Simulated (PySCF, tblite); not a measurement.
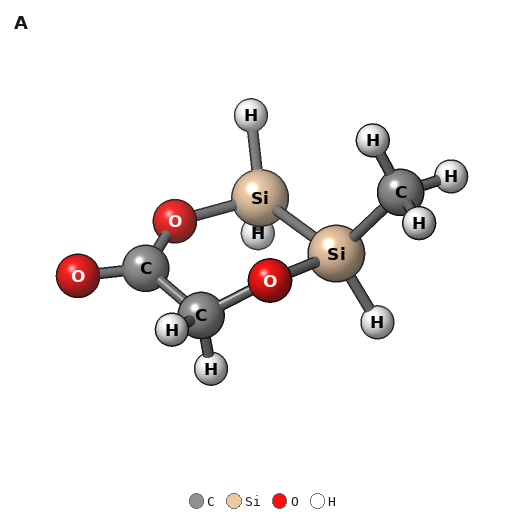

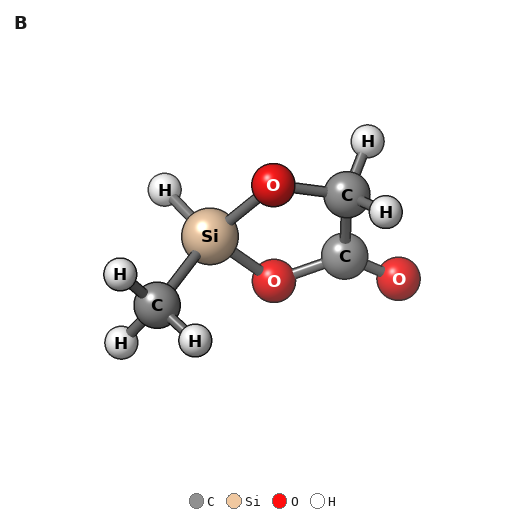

Two related species, optimised with GFN2-xTB; properties computed with PySCF 2.14.0. Both: charge 0, singlet.

> What are A and B?

A is C3H8O3Si2 (C[Si@H]1OCC(=O)O[SiH2]1), B is C3H6O3Si (C[Si@H]1OCC(=O)O1).

Compare them. With PBE0/pcSseg-1: dipole moment (D), HOMO–LUMO gap (eV), HOMO energy (Kohn–Sham orbital) (eV).

```tsv
quantity	A	B
dipole moment (D)	4.70	3.69
HOMO–LUMO gap (eV)	6.39	8.17
HOMO energy (Kohn–Sham orbital) (eV)	−7.50	−7.97
```

Each is one conformer, and GFN2-xTB frequency runs at these geometries show minima.

The geometry is semi-empirical. Around Si such bond lengths and angles can be off by a tenth of an ångström or more and by several degrees, and values that hang on the shape move with them.

Cost: 4 timed runs behind this (inputs of 13 to 16 atoms) took 0.58 to 71 s of wall time each, on one thread of Arm Neoverse N1. The hosts were shared with other jobs, which can slow a run.
